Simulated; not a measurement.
# HfGe3: from a guess to a relaxed structure

Where does this trial cell of HfGe3 go when cell and atoms are let free?

Program: an electronic-structure code. Level of theory: DFT PBE, scalar-relativistic, plane waves, PAW. These are calculated values, not measurements.

## (1) Starting point

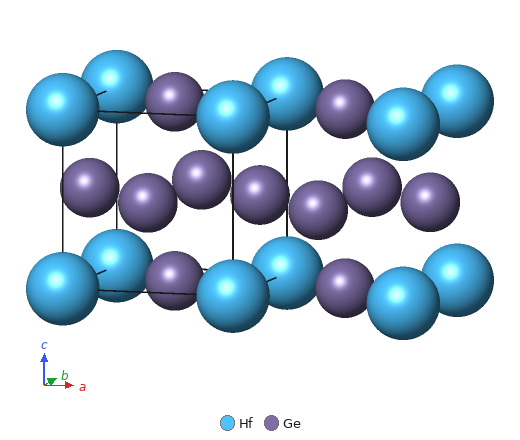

Start, viewed slightly off an axis; hafnium blue, germanium purple. 2×1×1 cells are drawn. Atoms on the faces are drawn again on the opposite ones.

Coordinates:

```xyz
4
Lattice="4.2524 0.0000 0.0000 0.0000 4.2524 0.0000 0.0000 0.0000 4.3029" Properties=species:S:1:pos:R:3 pbc="T T T"
Hf    0.0000    0.0000    0.0000
Ge    2.1262    2.1262    0.0000
Ge    0.0000    2.1262    2.1515
Ge    2.1262    0.0000    2.1515
```

The cell is invented: species swapped into a database cell of SrPb3 (P4/mmm, No. 123), with Hf on the Sr sites and Ge on the Pb sites. The dimensions are guesses.

## (2) Probe: one point on a coarse mesh

input.yaml

```yaml
crystal:
  lattice:
    - [4.2523776, 0.0, 0.0]
    - [0.0, 4.2523776, 0.0]
    - [0.0, 0.0, 4.30290939]
  atoms:
    - { symbol: Hf, position: [0.0, 0.0, 0.0] }
    - { symbol: Ge, position: [0.5, 0.5, 0.0] }
    - { symbol: Ge, position: [0.0, 0.5, 0.5] }
    - { symbol: Ge, position: [0.5, 0.0, 0.5] }
basis:
  ecutwfc: 420
kpoints:
  mp_grid: { grid: [4, 4, 4] }
hamiltonian:
  xc: pbe
scf:
  occupations: { method: gaussian, width: 0.1 }
  lower_state_search: "off"
output:
  forces: true
  stress: true
  eigenvalues: true
```

The run is started by

```sh
> dft run input.yaml --threads 1 --pin off --max-ram 2560MiB --backend cpu --events-out ev --progress --plain --runs-dir out
```

The program printed, cut to the lines that bear on the results:

```text
[...]
SCF converged after 7 iterations
Free energy (F): -28606.378800 eV
[...]
E sigma→0 (E₀):  -28606.374067 eV
Entropy (-TS):   -0.009465 eV (-2.366 meV/atom)
Fermi energy:    14.337033 eV
[...]
--- Forces (eV/Å), atoms counted from 1 ---
  atom   1  Hf     0.00000000     0.00000000     0.00000000
  atom   2  Ge     0.00000000     0.00000000     0.00000000
  atom   3  Ge     0.00000000     0.00000000     0.00000000
  atom   4  Ge    -0.00000000     0.00000000     0.00000000
[...]
--- Stress (GPa, compression-positive) ---
       -4.747570       0.000000       0.000000
        0.000000      -4.747570       0.000000
        0.000000       0.000000      -4.828406
  P = ⅓ Tr σ = -4.7745 GPa (-47.745 kbar)
--- Band table (eV; the first three rows and the last of 18) ---
[...]
```

Run time: 6.2 s. Hardware: 1 thread of Intel Xeon at 2.50GHz (Skylake/Cascade Lake), shared host; peak memory 0.39 GiB.

From the probe: pressure -4.8 GPa, largest force 0.00 eV/Å, gap on this mesh none (metal). A guess like this is first relaxed loosely on the coarse mesh.

## (3) Rough relaxation on the coarse mesh

Edit input.yaml of step 2 so:

```diff
@@ -23 +23,6 @@
   eigenvalues: true
+relax:
+  adjacent_minimum: "off"
+  f_tol: 0.04
+  max_steps: 70
+  cell: { stress_tol: 0.4 }
```

The run is started by

```sh
> dft run input.yaml --threads 1 --pin off --max-ram 2560MiB --backend cpu --events-out ev --progress --plain --runs-dir out
```

The program printed:

```text
Warning: RAYON_NUM_THREADS=1 ignored (pool sized by the plan → 1); use --threads N
Engine: dft, x86_64-unknown-linux-gnu
Pseudopotentials: kind: paw
Pseudopotential: Hf, paw, valence charge 26, recommended cutoff 420 eV (normal), Hf.paw
Pseudopotential: Ge, paw, valence charge 14, recommended cutoff 420 eV (normal), Ge.paw
Functional definition: PBE
  parameter kappa = 0.804
  parameter beta = 0.06672455060314922
  exchange = pbe_x(kappa = kappa, mu = beta*pi^2/3)
  correlation = pbe_c(beta = beta)
Crystal: 4 atoms, lattice volume = 77.808 Å³
Basis set: ecut = 420 eV, 1527 PW (Γ), exchange–correlation on 60×60×60 points (8 copies of the dense FFT grid, shifted against one another)
Bands: 41, of which v1, the nominal top of the filled ones, is band 34 counted from 1 (33 counted from 0)
Symmetry: 16 space group operations
Space group: P4/mmm (ITA 123), of the structure as read, at distance tolerance 4.3e-5 Å
k-points: 18 of 64
Non-local potential: Hf, projectors of the file, l = 0: 3, l = 1: 2, l = 2: 2, l = 3: 3
Non-local potential: Ge, projectors of the file, l = 0: 2, l = 1: 2, l = 2: 3, l = 3: 1
PAW form: soft (Blöchl's): semilocal exchange-correlation on the pseudo side does not see the compensation charge
PAW one-centre angular grid: Hf, 590 points (default); XC on 64 Gauss nodes
PAW one-centre angular grid: Ge, 590 points (default); XC on 64 Gauss nodes
Initial density: superposition of atomic densities (neutral atoms: chi_scale 0, normalization atom), corrected by the library's trained network
Initial wavefunctions: pseudopotential atomic-orbital guess
Functional: x = pbe(κ = 0.804, μ = 0.2195149727645171), c = pbe(β = 0.06672455060314922)
SCF iter   1: F=—  HF=-28606.381865 eV  |F-HF|=—  |Δ(HF+E_count)|=         —  Δρ=3.51e-3  dr2=2.20e-2  ethr=1.77e-3  ⟨swp⟩=5.6  Hψ=2338  notcnv=0
preconditioner: auto → Resta (q_TF=auto, 2.668 Å⁻¹)  ε∞=3.8  [insulator: Δε(μ)=0.195 eV  Ē_g=20.475 eV  σ=0.100 eV  W_gap=0.58  n_scr=26 (ndim 8)  ℏωp=34.2 eV  f_vac=0.000  D(μ)=1.81/eV (n_scr^D=6)  ε∞_Penn≈3.8]
SCF iter   2: F=—  HF=-28606.378619 eV  |F-HF|=—  |Δ(HF+E_count)|=   3.25e-3  Δρ=1.58e-3  dr2=1.83e-3  ethr=3.23e-5  ⟨swp⟩=2.0  Hψ=964  notcnv=0
SCF iter   3: F=—  HF=-28606.378635 eV  |F-HF|=—  |Δ(HF+E_count)|=   1.64e-5  Δρ=7.10e-4  dr2=3.50e-4  ethr=2.70e-6  ⟨swp⟩=2.1  Hψ=1002  notcnv=0
SCF iter   4: F=—  HF=-28606.378627 eV  |F-HF|=—  |Δ(HF+E_count)|=   8.12e-6  Δρ=3.53e-4  dr2=8.69e-5  ethr=5.15e-7  ⟨swp⟩=2.0  Hψ=1326  notcnv=0
SCF iter   5: F=—  HF=-28606.378799 eV  |F-HF|=—  |Δ(HF+E_count)|=   1.72e-4  Δρ=7.52e-5  dr2=3.82e-6  ethr=1.28e-7  ⟨swp⟩=2.0  Hψ=1298  notcnv=0
SCF iter   6: F=—  HF=-28606.378799 eV  |F-HF|=—  |Δ(HF+E_count)|=  3.49e-10  Δρ=2.97e-5  dr2=6.38e-7  ethr=5.62e-9  ⟨swp⟩=2.0  Hψ=1205  notcnv=0
SCF iter   7: F=-28606.378800 eV  HF=-28606.378800 eV  |F-HF|=8.25e-9  |Δ(HF+E_count)|=   1.84e-7  Δρ=4.62e-6  dr2=2.11e-8  ethr=1.47e-10  ⟨swp⟩=6.0  Hψ=3079  notcnv=0
SCF 1 converged in 7 iterations: F = -28606.378800 eV  dr2 = 2.11e-8
relax step   1: F+E_penalty+E_count = -28606.37879953 eV  Δ(F+E_penalty+E_count) = +0.000e0 eV  max|allowed force component| = 1.913e-29 eV/Å  Δτ_max = 0.0000 Å  P = -4.775 GPa  Ω = 77.808 Å³  (7 SCF iters, dr2 threshold 1.00e-7 eV, accepted)
Crystal: 4 atoms, lattice volume = 69.582 Å³
Basis set: ecut = 420 eV, 1357 PW (Γ), exchange–correlation on 60×60×60 points (8 copies of the dense FFT grid, shifted against one another)
Initial density: handed on by an earlier stage of this run
Initial wavefunctions: those handed on with the density
iter 1 solved again at ethr=3.57e-4 eV; its pass at ethr=3.10e-3 eV (dr2=2.43e-1 eV) is discarded
SCF iter   1: F=—  HF=-28606.437296 eV  |F-HF|=—  |Δ(HF+E_count)|=         —  Δρ=1.10e-2  dr2=2.41e-1  ethr=3.57e-4  ⟨swp⟩=1.0  Hψ=3226  notcnv=0
preconditioner: auto → Kerker (q_TF=auto, 2.718 Å⁻¹)  [metal: Δε(μ)=0.044 eV  Ē_g=20.700 eV  σ=0.100 eV  W_gap=0.24  n_scr=26 (ndim 8)  ℏωp=36.2 eV  f_vac=0.000  D(μ)=1.55/eV (n_scr^D=6)]
SCF iter   2: F=—  HF=-28606.397193 eV  |F-HF|=—  |Δ(HF+E_count)|=   4.01e-2  Δρ=4.63e-3  dr2=4.17e-2  ethr=3.54e-4  ⟨swp⟩=2.0  Hψ=887  notcnv=0
preconditioner: auto → Resta (q_TF=auto, 2.718 Å⁻¹)  ε∞=4.0  [insulator: Δε(μ)=0.317 eV  Ē_g=20.750 eV  σ=0.100 eV  W_gap=0.70  n_scr=26 (ndim 8)  ℏωp=36.2 eV  f_vac=0.000  D(μ)=2.23/eV (n_scr^D=18)  ε∞_Penn≈4.0]
SCF iter   3: F=—  HF=-28606.388023 eV  |F-HF|=—  |Δ(HF+E_count)|=   9.17e-3  Δρ=1.58e-3  dr2=3.24e-3  ethr=6.14e-5  ⟨swp⟩=2.0  Hψ=997  notcnv=0
SCF iter   4: F=—  HF=-28606.385895 eV  |F-HF|=—  |Δ(HF+E_count)|=   2.13e-3  Δρ=6.57e-4  dr2=4.56e-4  ethr=4.76e-6  ⟨swp⟩=2.0  Hψ=1346  notcnv=0
SCF iter   5: F=—  HF=-28606.385938 eV  |F-HF|=—  |Δ(HF+E_count)|=   4.31e-5  Δρ=2.22e-4  dr2=3.26e-5  ethr=6.71e-7  ⟨swp⟩=2.0  Hψ=1354  notcnv=0
SCF iter   6: F=—  HF=-28606.385915 eV  |F-HF|=—  |Δ(HF+E_count)|=   2.29e-5  Δρ=9.70e-5  dr2=7.91e-6  ethr=4.79e-8  ⟨swp⟩=2.0  Hψ=1345  notcnv=0
SCF iter   7: F=—  HF=-28606.385913 eV  |F-HF|=—  |Δ(HF+E_count)|=   1.74e-6  Δρ=2.55e-5  dr2=7.77e-7  ethr=1.16e-8  ⟨swp⟩=2.0  Hψ=1354  notcnv=0
SCF iter   8: F=-28606.385913 eV  HF=-28606.385913 eV  |F-HF|=5.61e-8  |Δ(HF+E_count)|=   1.06e-7  Δρ=6.48e-6  dr2=3.09e-8  ethr=5.88e-10  ⟨swp⟩=4.7  Hψ=2534  notcnv=0
SCF 2 converged in 8 iterations: F = -28606.385913 eV  dr2 = 3.09e-8
relax step   2: F+E_penalty+E_count = -28606.38591334 eV  Δ(F+E_penalty+E_count) = -7.114e-3 eV  max|allowed force component| = 1.420e-29 eV/Å  Δτ_max = 0.0000 Å  P = +5.509 GPa  Ω = 69.582 Å³  energy of the carried Pulay correction = +2.093e-3 eV  (8 SCF iters, dr2 threshold 4.00e-7 eV, accepted)
Crystal: 4 atoms, lattice volume = 73.757 Å³
Basis set: ecut = 420 eV, 1383 PW (Γ), exchange–correlation on 60×60×60 points (8 copies of the dense FFT grid, shifted against one another)
iter 1 solved again at ethr=8.78e-5 eV; its pass at ethr=3.10e-3 eV (dr2=5.97e-2 eV) is discarded
SCF iter   1: F=—  HF=-28606.463012 eV  |F-HF|=—  |Δ(HF+E_count)|=         —  Δρ=5.27e-3  dr2=5.94e-2  ethr=8.78e-5  ⟨swp⟩=1.0  Hψ=3181  notcnv=0
preconditioner: auto → Resta (q_TF=auto, 2.692 Å⁻¹)  ε∞=3.9  [insulator: Δε(μ)=0.271 eV  Ē_g=20.670 eV  σ=0.100 eV  W_gap=0.65  n_scr=26 (ndim 8)  ℏωp=35.1 eV  f_vac=0.000  D(μ)=1.90/eV (n_scr^D=18)  ε∞_Penn≈3.9]
SCF iter   2: F=—  HF=-28606.449093 eV  |F-HF|=—  |Δ(HF+E_count)|=   1.39e-2  Δρ=1.54e-3  dr2=2.39e-3  ethr=8.73e-5  ⟨swp⟩=2.0  Hψ=902  notcnv=0
SCF iter   3: F=—  HF=-28606.448245 eV  |F-HF|=—  |Δ(HF+E_count)|=   8.48e-4  Δρ=5.56e-4  dr2=3.42e-4  ethr=3.52e-6  ⟨swp⟩=2.0  Hψ=1339  notcnv=0
SCF iter   4: F=—  HF=-28606.448033 eV  |F-HF|=—  |Δ(HF+E_count)|=   2.13e-4  Δρ=3.35e-4  dr2=7.10e-5  ethr=5.03e-7  ⟨swp⟩=2.0  Hψ=1350  notcnv=0
SCF iter   5: F=—  HF=-28606.448157 eV  |F-HF|=—  |Δ(HF+E_count)|=   1.24e-4  Δρ=1.20e-4  dr2=4.00e-6  ethr=1.04e-7  ⟨swp⟩=2.0  Hψ=1352  notcnv=0
SCF iter   6: F=—  HF=-28606.448151 eV  |F-HF|=—  |Δ(HF+E_count)|=   6.23e-6  Δρ=3.42e-5  dr2=4.33e-7  ethr=5.88e-10  ⟨swp⟩=5.6  Hψ=3144  notcnv=0
SCF iter   7: F=-28606.448150 eV  HF=-28606.448151 eV  |F-HF|=1.50e-7  |Δ(HF+E_count)|=   2.43e-8  Δρ=1.17e-5  dr2=6.83e-8  ethr=5.88e-10  ⟨swp⟩=4.9  Hψ=2975  notcnv=0
SCF 3 converged in 7 iterations: F = -28606.448150 eV  dr2 = 6.83e-8
relax step   3: F+E_penalty+E_count = -28606.44815036 eV  Δ(F+E_penalty+E_count) = -6.224e-2 eV  max|allowed force component| = 4.733e-30 eV/Å  Δτ_max = 0.0000 Å  P = -0.407 GPa  Ω = 73.757 Å³  energy of the carried Pulay correction = +1.002e-3 eV  (7 SCF iters, dr2 threshold 4.00e-7 eV, accepted)
Crystal: 4 atoms, lattice volume = 73.454 Å³
iter 1 solved again at ethr=4.74e-7 eV; its pass at ethr=3.10e-3 eV (dr2=3.22e-4 eV) is discarded
SCF iter   1: F=—  HF=-28606.448674 eV  |F-HF|=—  |Δ(HF+E_count)|=         —  Δρ=3.87e-4  dr2=3.09e-4  ethr=4.74e-7  ⟨swp⟩=2.0  Hψ=3083  notcnv=0
preconditioner: auto → Resta (q_TF=auto, 2.693 Å⁻¹)  ε∞=3.9  [insulator: Δε(μ)=0.297 eV  Ē_g=20.622 eV  σ=0.100 eV  W_gap=0.68  n_scr=26 (ndim 8)  ℏωp=35.2 eV  f_vac=0.000  D(μ)=2.02/eV (n_scr^D=18)  ε∞_Penn≈3.9]
SCF iter   2: F=—  HF=-28606.448708 eV  |F-HF|=—  |Δ(HF+E_count)|=   3.35e-5  Δρ=1.24e-4  dr2=1.84e-5  ethr=4.55e-7  ⟨swp⟩=2.0  Hψ=824  notcnv=0
SCF iter   3: F=—  HF=-28606.448703 eV  |F-HF|=—  |Δ(HF+E_count)|=   5.24e-6  Δρ=4.56e-5  dr2=2.20e-6  ethr=2.70e-8  ⟨swp⟩=2.3  Hψ=1361  notcnv=0
SCF iter   4: F=—  HF=-28606.448702 eV  |F-HF|=—  |Δ(HF+E_count)|=   1.16e-6  Δρ=2.82e-5  dr2=6.44e-7  ethr=5.88e-10  ⟨swp⟩=5.4  Hψ=3119  notcnv=0
SCF iter   5: F=-28606.448701 eV  HF=-28606.448701 eV  |F-HF|=5.07e-8  |Δ(HF+E_count)|=   4.41e-8  Δρ=7.63e-6  dr2=2.61e-8  ethr=5.88e-10  ⟨swp⟩=4.0  Hψ=2625  notcnv=0
SCF 4 converged in 5 iterations: F = -28606.448701 eV  dr2 = 2.61e-8
relax step   4: F+E_penalty+E_count = -28606.44870145 eV  Δ(F+E_penalty+E_count) = -5.511e-4 eV  max|allowed force component| = 5.680e-29 eV/Å  Δτ_max = 0.0000 Å  P = -0.025 GPa  Ω = 73.454 Å³  energy of the carried Pulay correction = +1.079e-3 eV  (5 SCF iters, dr2 threshold 4.00e-7 eV, accepted)
Initial wavefunctions: pseudopotential atomic-orbital guess (no wavefunctions were taken with the density)
iter 1 solved again at ethr=8.50e-9 eV; its pass at ethr=3.10e-3 eV (dr2=5.78e-6 eV) is discarded
SCF iter   1: F=—  HF=-28606.447464 eV  |F-HF|=—  |Δ(HF+E_count)|=         —  Δρ=4.79e-5  dr2=2.71e-7  ethr=8.50e-9  ⟨swp⟩=3.0  Hψ=4473  notcnv=0
preconditioner: auto → Resta (q_TF=auto, 2.693 Å⁻¹)  ε∞=3.9  [insulator: Δε(μ)=0.296 eV  Ē_g=20.626 eV  σ=0.100 eV  W_gap=0.68  n_scr=26 (ndim 8)  ℏωp=35.2 eV  f_vac=0.000  D(μ)=2.01/eV (n_scr^D=18)  ε∞_Penn≈3.9]
SCF iter   2: F=—  HF=-28606.447569 eV  |F-HF|=—  |Δ(HF+E_count)|=   1.05e-4  Δρ=4.25e-5  dr2=6.45e-7  ethr=3.98e-10  ⟨swp⟩=2.9  Hψ=1474  notcnv=0
SCF iter   3: F=—  HF=-28606.447569 eV  |F-HF|=—  |Δ(HF+E_count)|=   9.28e-8  Δρ=2.07e-5  dr2=1.34e-7  ethr=3.98e-10  ⟨swp⟩=2.1  Hψ=1354  notcnv=0
SCF iter   4: F=—  HF=-28606.447569 eV  |F-HF|=—  |Δ(HF+E_count)|=   3.97e-8  Δρ=4.34e-6  dr2=8.73e-9  ethr=1.98e-10  ⟨swp⟩=2.0  Hψ=1010  notcnv=0
SCF iter   5: F=-28606.447569 eV  HF=-28606.447569 eV  |F-HF|=5.17e-10  |Δ(HF+E_count)|=   8.13e-9  Δρ=1.19e-6  dr2=6.08e-10  ethr=3.76e-12  ⟨swp⟩=3.0  Hψ=3006  notcnv=0
SCF 5 converged in 5 iterations: F = -28606.447569 eV  dr2 = 6.08e-10
relax step   5: F+E_penalty+E_count = -28606.44756892 eV  Δ(F+E_penalty+E_count) = +1.133e-3 eV  max|allowed force component| = 1.913e-29 eV/Å  Δτ_max = 0.0000 Å  P = -0.024 GPa  Ω = 73.454 Å³  stress off target by 1.08e-1 GPa  SCF on the basis re-selected at this cell (its energy is not comparable with the rows above)  (5 SCF iters)
basis re-selected at this cell: Δ(F+E_penalty+E_count) = +1.133e-3 eV, ΔP = +0.001 GPa vs the last step (what re-selecting the basis moved, of the pressure what is left beyond the Pulay correction that the steps carried, after the strain that the cell walked since its last selection, with what the two solves' SCF thresholds leave and, on support functions, any second-order correction that the steps lacked; it is no measure of the basis error at this ecutwfc). This SCF's stress stands 1.08e-1 GPa from its target on what of the cell is left free (relax.cell.stress_tol is 4.00e-1 GPa) and its largest allowed force component is 1.91e-29 eV/Å (relax.f_tol is 4.00e-2 eV/Å): within both
SCF converged after 5 iterations
Free energy (F): -28606.447569 eV
Harris-Foulkes:  -28606.447569 eV  (|F-HF|=5.17e-10)
Internal energy: -28606.437523 eV  (E = F + TS)
E sigma→0 (E₀):  -28606.442546 eV
Entropy (-TS):   -0.010046 eV (-2.511 meV/atom)
Fermi energy:    15.477578 eV
--- Per-component energies (eV) ---
  E_band       = -288.539068
  E_kinetic    = 755.656399
  E_local      = -11572.345831  (includes V_loc(G=0)·N_el)
  E_nonlocal   = 5.143592
  E_hartree    = 5242.564907
  E_xc         = -527.475106
  E_vxc        = -461.014837  (∫ρ·V_xc dr)
  E_paw        = -12979.616721  (= ΣΔE_a)
  E_vpaw       = 498.889902  (= ΣTr[D̂ρ^β])
  E_aug_tail   = 0.001062  (compensation charges beyond the density's cutoff)
  E_ewald      = -9530.365824
  E_smearing   = -0.010046  (= −TS)
  E_closure    = 0.000000  (closes the sum)
  Σ components = -28606.447569   (vs F -28606.447569, Δ=0.00e0)
--- Forces (eV/Å), atoms counted from 1 ---
  atom   1  Hf     0.00000000     0.00000000     0.00000000
  atom   2  Ge     0.00000000     0.00000000     0.00000000
  atom   3  Ge     0.00000000    -0.00000000     0.00000000
  atom   4  Ge     0.00000000     0.00000000     0.00000000
  max |Σ_I F_I| component: 2.45e-29 eV/Å
--- Stress (GPa, compression-positive) ---
        0.017865       0.000000       0.000000
        0.000000       0.017865       0.000000
        0.000000       0.000000      -0.108110
  P = ⅓ Tr σ = -0.0241 GPa (-0.241 kbar)
--- Band table (eV; the first three rows and the last of 18) ---
  k-point 0: bands = ["-47.8932", "-16.5388", "-16.5260", "-16.5260", "-9.5982", "-9.5870", "-9.5807", "-9.5807", "-9.5008", "-9.4974", "-9.4784", "-9.4673", "-9.4579", "-9.4579", "-9.4431", "-9.4258", "-9.4234", "-9.4234", "-9.3804", "2.1197", "2.1197", "2.1207", "2.1233", "2.1284", "2.1284", "2.1289", "2.1901", "8.7419", "8.8459", "11.3976", "11.4889", "11.4889", "15.6808", "15.6808", "15.7153", "15.8669", "16.6689", "16.7689", "17.2917", "17.3062", "17.3062"]
  k-point 1: bands = ["-47.8931", "-16.5530", "-16.5259", "-16.5259", "-9.5849", "-9.5839", "-9.5586", "-9.5586", "-9.5055", "-9.4988", "-9.4781", "-9.4560", "-9.4560", "-9.4555", "-9.4459", "-9.4459", "-9.4450", "-9.4258", "-9.3921", "2.1187", "2.1208", "2.1217", "2.1217", "2.1286", "2.1290", "2.1290", "2.7433", "6.8682", "9.2712", "11.5306", "11.5306", "12.6791", "13.7874", "14.8071", "14.8071", "15.8201", "16.8562", "18.0669", "18.6372", "18.6372", "18.6576"]
  k-point 2: bands = ["-47.8929", "-16.5672", "-16.5259", "-16.5259", "-9.5828", "-9.5634", "-9.5209", "-9.5113", "-9.5113", "-9.4974", "-9.4958", "-9.4958", "-9.4767", "-9.4518", "-9.4518", "-9.4471", "-9.4326", "-9.4258", "-9.4142", "2.1166", "2.1190", "2.1235", "2.1235", "2.1284", "2.1298", "2.1298", "3.9975", "4.8200", "10.0084", "11.5354", "11.5354", "12.0946", "14.5441", "14.5543", "14.5543", "15.7070", "15.9330", "17.2460", "17.8734", "17.8734", "21.9768"]
  k-point 17: bands = ["-47.8922", "-16.5576", "-16.5472", "-16.5472", "-9.5554", "-9.5549", "-9.5549", "-9.5164", "-9.5164", "-9.5137", "-9.5028", "-9.4988", "-9.4988", "-9.4962", "-9.4414", "-9.4311", "-9.4056", "-9.4056", "-9.3967", "2.1228", "2.1228", "2.1231", "2.1241", "2.1250", "2.1288", "2.1288", "6.5383", "6.5448", "6.5448", "9.2273", "10.5779", "10.6224", "10.6224", "14.6392", "17.0287", "17.0928", "18.1846", "18.1846", "18.2495", "21.6926", "21.6926"]
--- Relaxed structure (4 steps of the walk, 4 accepted, 1 SCFs on fresh bases) ---
  F+E_penalty+E_count = -28606.44756892 eV   max|allowed force component| = 1.913e-29 eV/Å   (the final SCF, on the basis selected at the relaxed cell)
  cell:  # Å, volume = 73.4535 Å³
    - [4.176492446829676, 1.5346888797491617e-33, 0.0]
    - [2.3020333196237425e-33, 4.176492446829676, 0.0]
    - [0.0, 0.0, 4.211039070494037]
  atoms:
    - { symbol: Hf, position: [-5.838249333588511e-36, 3.05181215164854e-36, 0.0] }
    - { symbol: Ge, position: [0.49999999999999994, 0.49999999999999994, 0.0] }
    - { symbol: Ge, position: [-4.422916161809485e-36, 0.49999999999999994, 0.49999999999999994] }
    - { symbol: Ge, position: [0.49999999999999994, 2.8748955051761225e-36, 0.49999999999999994] }
```

Run time: 34 s. Hardware: 1 thread of Intel Xeon at 2.50GHz (Skylake/Cascade Lake), shared host; peak memory 0.41 GiB.

The steps of the relaxation:

| step | E - E(step 1) (eV/cell) | largest force component (eV/Å) | pressure (GPa) | volume (Å³) |
| --- | --- | --- | --- | --- |
| 1 | 0.0000 | 0.0000 | -4.77 | 77.81 |
| 2 | -0.0071 | 0.0000 | 5.51 | 69.58 |
| 3 | -0.0694 | 0.0000 | -0.41 | 73.76 |
| 4 | -0.0699 | 0.0000 | -0.03 | 73.45 |
| 5 | -0.0688 | 0.0000 | -0.02 | 73.45 |

Step 1 is the start. Step 5 repeats the geometry before it on a plane-wave basis chosen anew for that cell, so its energy need not be comparable with the rows above.

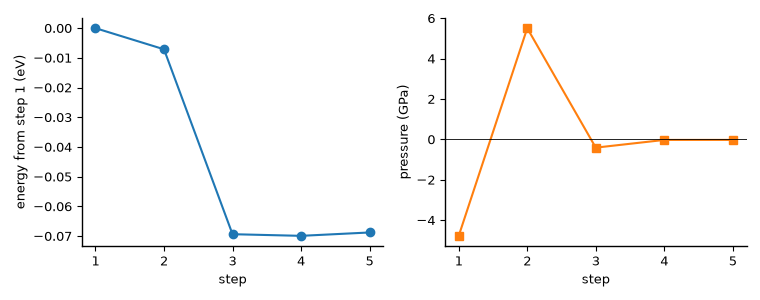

Energy and pressure along the relaxation.

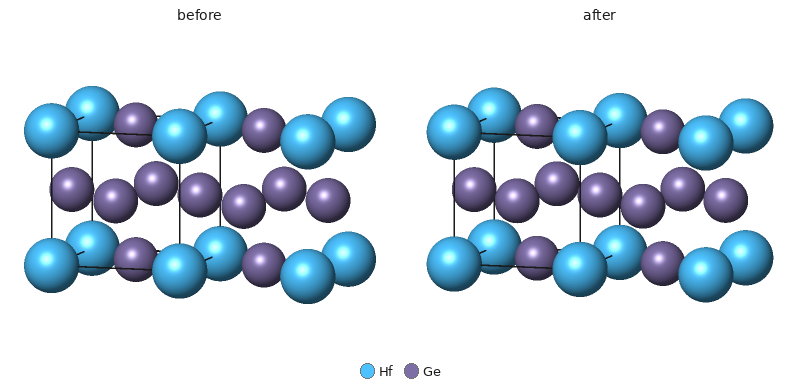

Before and after, at one scale.

|  | before | after | change |
| --- | --- | --- | --- |
| a (Å) | 4.252 | 4.176 | -1.8 % |
| b (Å) | 4.252 | 4.176 | -1.8 % |
| c (Å) | 4.303 | 4.211 | -2.1 % |
| volume (Å³/atom) | 19.45 | 18.36 | -5.6 % |
| shortest distance (Å) | 3.007 | 2.953 | -1.8 % |
| space group (0.01 Å) | P4/mmm | P4/mmm | same |

Forces and stress were held to the start's 16 operations: a distortion of lower symmetry was not tested.

(Part 1 of 2 ends here.)
